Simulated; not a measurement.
Co3Ni5BRu15: several calculations on one system

### Relaxation

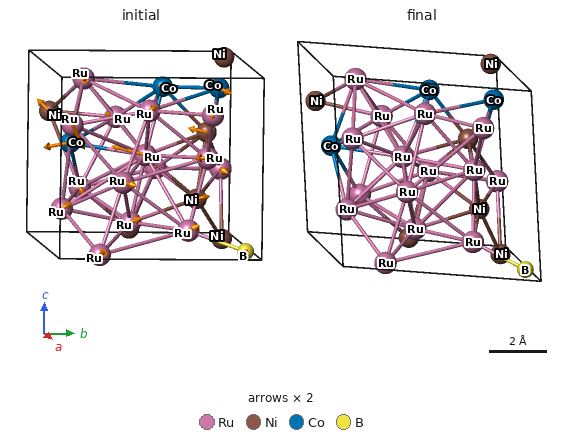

The structure of an amorphous cell of composition Co3Ni5BRu15 (coarse preliminary run) before (left) and after (right) a relaxation, at one scale. The orange arrows give the displacements (the part carried along by the change of the cell is left out), 2 times their true length.

Style: ball-and-stick. Shown: the cell of the calculation (origin shifted), slightly off an axis.

Case: the quenched liquid.

Method: DFT PBE, scalar-relativistic, plane waves, PAW. (plane-wave cutoff 420 eV; k-point mesh 2 × 2 × 2; occupations gaussian; smearing width 0.1 eV; mesh shifted by (0.5, 0.5, 0.5); no spin polarisation; cell and atoms relaxed; force threshold 0.04 eV/Å; at most 70 steps)

### Summarise the run.

A Ru atom moves most relative to the cell: 0.62 Å roughly along [0 −3 1]. Largest moves by element: Ru 0.62 Å, Co 0.54 Å, Ni 0.34 Å, B 0.06 Å. The volume changes by +0.3 %, with a 6.661 → 6.614 Å (−0.7 %), b 7.116 → 6.983 Å (−1.9 %), c 6.538 → 6.807 Å (+4.1 %), α 90.3° → 97.6°, β 85.8° → 90.8°, γ 82.9° → 80.9°. Near-neighbour distances that change, for instance: Ru–Ru 3.574 → 2.636 Å, Co–Ni 3.318 → 2.453 Å, Ni–Ru 2.558 → 3.394 Å, Ru–Ru 3.321 → 4.144 Å. Near contacts open: Ni–Ru (2.56 → 3.39 Å). The energy falls by 2.323 eV per cell of the calculation in 16 accepted moves (18 points after the start). Largest force component left free by the constraints: 1.7 eV/Å at the start, 0.036 eV/Å at the end. Pressure: 4.42 GPa at the start and 0.02 GPa at the end. The SCF was repeated twice at an unchanged geometry on a basis and grid sized afresh for the cell, which shifted the energy by 14.9 meV per cell of the calculation at most.

Limits of the set-up: the k-point mesh may be coarse for a cell with partly filled bands; the periodic images lie only 6.5 Å apart, so the values are limited by the cell's size.

### Dynamics

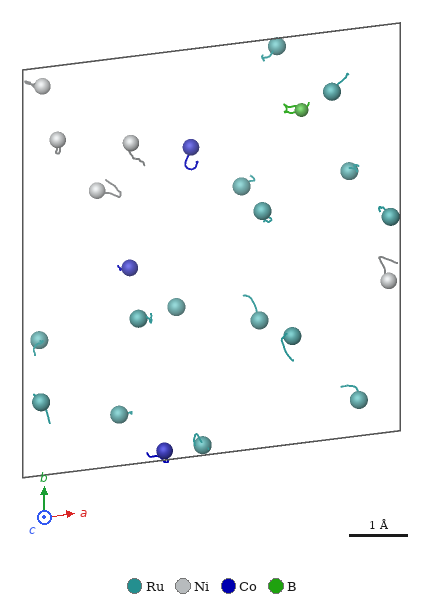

First-principles dynamics of an amorphous cell of composition Co3Ni5BRu15 (24 atoms in the cell), 90 fs long. It starts from the last geometry of an earlier run, with fresh velocities. Lines trace each atom's path, in the colour of its element; spheres stand at the starting positions. Seen along the c axis in the simulation cell.

These are results of DFT PBE, scalar-relativistic, plane waves, PAW, not measurements. Run with plane-wave cutoff 420 eV; k-point mesh 1 × 1 × 1; Fermi-Dirac smearing 0.208 eV; set temperature 2410 K; time step 1.5 fs.

Input file:
```yaml
crystal:
  lattice:
    - [6.643342, 0.424962, 0.244107]
    - [0.424962, 7.10344, -0.023133]
    - [0.244107, -0.023133, 6.533752]
  atoms:
    - { symbol: Ru, position: [0.4071424258, 0.3717021835, 0.0537060467] }
    - { symbol: Ru, position: [0.6271195594, 0.3135475584, 0.3518354887] }
    - { symbol: Ru, position: [0.8649305285, 0.6520262514, 0.2369992748] }
    - { symbol: Ru, position: [0.7140547116, 0.2650328335, 0.8295272964] }
    - { symbol: Ru, position: [0.6733371937, 0.9805956049, 0.1838214832] }
    - { symbol: Ru, position: [0.2557651688, 0.1251980673, 0.3338819544] }
    - { symbol: Ru, position: [0.8190186216, 0.8521639468, 0.7602260157] }
    - { symbol: Ru, position: [0.0489364291, 0.1795157371, 0.8163534541] }
    - { symbol: Ru, position: [0.8900746143, 0.0880565864, 0.4677640566] }
    - { symbol: Ru, position: [0.0441631385, 0.3323961378, 0.1032633875] }
    - { symbol: Ru, position: [0.9741857914, 0.5274570812, 0.8750981154] }
    - { symbol: Ru, position: [0.5796889437, 0.6476384011, 0.0011798399] }
    - { symbol: Ru, position: [0.6349992634, 0.5806687833, 0.6384891398] }
    - { symbol: Ru, position: [0.4767481788, 0.0248795872, 0.5935430039] }
    - { symbol: Ru, position: [0.3068984972, 0.3546398091, 0.6628111124] }
    - { symbol: Ni, position: [0.2868058065, 0.7875887936, 0.7605608163] }
    - { symbol: Ni, position: [0.9692602293, 0.3709810603, 0.5366910055] }
    - { symbol: Ni, position: [0.0522273604, 0.954109501, 0.133175379] }
    - { symbol: Ni, position: [0.197152081, 0.6814055004, 0.0872971687] }
    - { symbol: Ni, position: [0.0929631815, 0.8178813415, 0.4904287169] }
    - { symbol: Co, position: [0.3757968449, 0.0227583552, 0.9995567694] }
    - { symbol: Co, position: [0.2837425983, 0.4819094762, 0.3650518501] }
    - { symbol: Co, position: [0.4456369932, 0.7591341662, 0.3694695913] }
    - { symbol: B, position: [0.738404607, 0.8165797629, 0.4959772738] }
  symmetry: { detect: false }
basis:
  ecutwfc: 420
  xc_grid: 1
kpoints:
  mp_grid: { grid: [1, 1, 1], shift: [0.25, 0.25, 0.25] }
hamiltonian:
  xc: pbe
scf:
  occupations: { method: fermi_dirac, width: 0.2077 }
  lower_state_search: "off"
  convergence: { dr2_threshold: 1.0e-05 }
output:
  forces: true
  stress: true
md:
  timestep: 1.5
  n_steps: 60
  ensemble: nvt_langevin
  friction: 0.03
  temperature: 2410.0
  initial_velocities: maxwell_boltzmann
  seed: 50837
```

Run as
```bash
dft run input.yaml --threads 2 --pin off --max-ram 5120MiB --backend cpu --events-out ev --progress --plain --runs-dir out
```

What do the traces tell about the motion?

Answer. In the second half of the run the atoms are, in the root-mean-square, this far from where they began (common drift taken out): Ni 0.38 Å, Ru 0.35 Å, Co 0.29 Å, B 0.22 Å. The run lasts only 90 fs, too short to tell vibration from diffusion. The mean temperature in the second half is 2512 K (standard deviation 214 K). The potential energy still changes at the end, so equilibrium isn't shown. The potential energy in the second half lies on average 6.3 meV per atom above the first frame. The mean pressure there is 23.5 GPa.

Limits of the set-up: the periodic images lie only 6.5 Å apart, so the values are limited by the cell's size.

The run took 5.3 min on 2 threads of Arm Neoverse V1 (shared host), peak memory 0.73 GiB.

### Dynamics

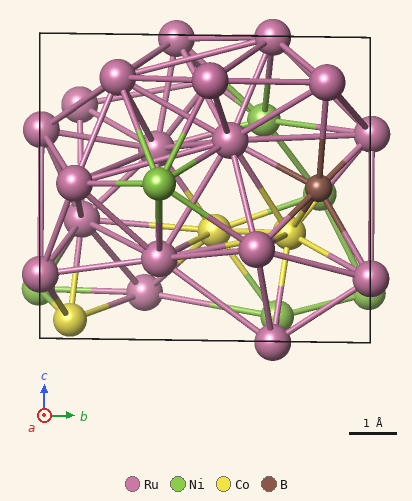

Starting frame of a dynamics run of an amorphous cell of composition Co3Ni5BRu15 (24 atoms in the cell). It starts from the last geometry of an earlier run, with fresh velocities. A ball-and-stick model of the simulation cell, seen along the a axis. Bonds to atoms that aren't drawn are left out.

Method: DFT PBE, scalar-relativistic, plane waves, PAW.

The input:
```yaml
crystal:
  lattice:
    - [6.643342, 0.424962, 0.244107]
    - [0.424962, 7.10344, -0.023133]
    - [0.244107, -0.023133, 6.533752]
  atoms:
    - { symbol: Ru, position: [0.3881893243, 0.4141180777, 0.9882424751] }
    - { symbol: Ru, position: [0.6320361445, 0.3622694606, 0.2659010063] }
    - { symbol: Ru, position: [0.8575453349, 0.6567735119, 0.3007041982] }
    - { symbol: Ru, position: [0.7394574245, 0.2367239433, 0.8583791052] }
    - { symbol: Ru, position: [0.6693794459, 0.0024217089, 0.2096355241] }
    - { symbol: Ru, position: [0.3207310249, 0.127742135, 0.392089632] }
    - { symbol: Ru, position: [0.8596638059, 0.8696829243, 0.8506804422] }
    - { symbol: Ru, position: [0.122774508, 0.121265119, 0.7669908319] }
    - { symbol: Ru, position: [0.815055659, 0.105614378, 0.5093543618] }
    - { symbol: Ru, position: [0.0151022042, 0.3176447994, 0.154654636] }
    - { symbol: Ru, position: [0.0034482424, 0.5159380969, 0.8517258447] }
    - { symbol: Ru, position: [0.6196018198, 0.7053318517, 0.9966790471] }
    - { symbol: Ru, position: [0.6795822303, 0.5763372803, 0.6568391592] }
    - { symbol: Ru, position: [0.5027388657, 0.0052820183, 0.6833707327] }
    - { symbol: Ru, position: [0.3788674906, 0.3535602607, 0.6258734369] }
    - { symbol: Ni, position: [0.2973014316, 0.6786701071, 0.7255734127] }
    - { symbol: Ni, position: [0.9878401478, 0.3618010783, 0.5112842936] }
    - { symbol: Ni, position: [0.0567996638, 0.9965964005, 0.1621695544] }
    - { symbol: Ni, position: [0.1957256992, 0.718766658, 0.0809167178] }
    - { symbol: Ni, position: [0.1240189052, 0.8478120985, 0.4852356027] }
    - { symbol: Co, position: [0.3409960516, 0.091929528, 0.0618130037] }
    - { symbol: Co, position: [0.2500982511, 0.5292863112, 0.3600974539] }
    - { symbol: Co, position: [0.4484765358, 0.7550905798, 0.3558721195] }
    - { symbol: B, position: [0.6641571898, 0.844428154, 0.5041422062] }
  symmetry: { detect: false }
basis:
  ecutwfc: 420
  xc_grid: 1
kpoints:
  mp_grid: { grid: [1, 1, 1], shift: [0.25, 0.25, 0.25] }
hamiltonian:
  xc: pbe
scf:
  occupations: { method: fermi_dirac, width: 0.05 }
  lower_state_search: "off"
  convergence: { dr2_threshold: 1.0e-05 }
output:
  forces: true
  stress: true
md:
  timestep: 1.5
  n_steps: 91
  ensemble: nvt_langevin
  friction: 0.03
  temperature: 300.0
  initial_velocities: maxwell_boltzmann
  seed: 50841
```

Run as
```bash
dft run input.yaml --threads 2 --pin off --max-ram 5120MiB --backend cpu --events-out ev --progress --plain --runs-dir out
```

### Predict how the run goes.

The mean temperature in the second half is 366 K (standard deviation 55 K). The potential energy still changes at the end, so equilibrium isn't shown. The potential energy in the second half lies on average 145 meV per atom below the first frame. The first frame is far from relaxed (forces up to 6.0 eV/Å), so much of the motion is the structure settling. The mean pressure there is 5.1 GPa. In the second half of the run the atoms are, in the root-mean-square, this far from where they began (common drift taken out): B 0.75 Å, Co 0.26 Å, Ni 0.24 Å, Ru 0.20 Å. The run lasts only 136 fs, too short to tell vibration from diffusion.

Along the run (each row but the first and the last is the mean over the interval that it begins):

```json
{"time (fs)": "0.0", "potential energy (meV/atom)": "0.0", "T (K)": "288", "p (GPa)": "11.9"}
{"time (fs)": "22.5", "potential energy (meV/atom)": "-106.8", "T (K)": "699", "p (GPa)": "7.6"}
{"time (fs)": "45.0", "potential energy (meV/atom)": "-124.9", "T (K)": "545", "p (GPa)": "6.1"}
{"time (fs)": "67.5", "potential energy (meV/atom)": "-138.2", "T (K)": "431", "p (GPa)": "5.1"}
{"time (fs)": "90.0", "potential energy (meV/atom)": "-138.8", "T (K)": "327", "p (GPa)": "5.2"}
{"time (fs)": "112.5", "potential energy (meV/atom)": "-154.3", "T (K)": "344", "p (GPa)": "4.9"}
{"time (fs)": "135.0", "potential energy (meV/atom)": "-159.4", "T (K)": "365", "p (GPa)": "4.8"}
```

The paths of the atoms:

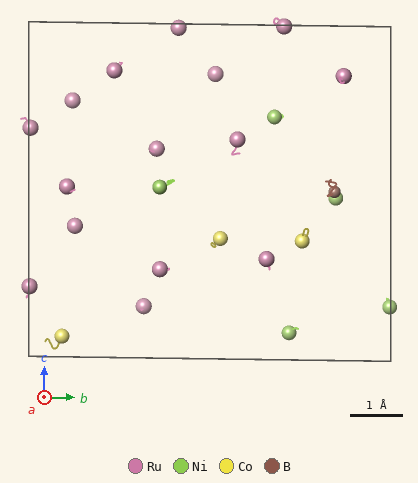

Limits of the set-up: the periodic images lie only 6.5 Å apart, so the values are limited by the cell's size.
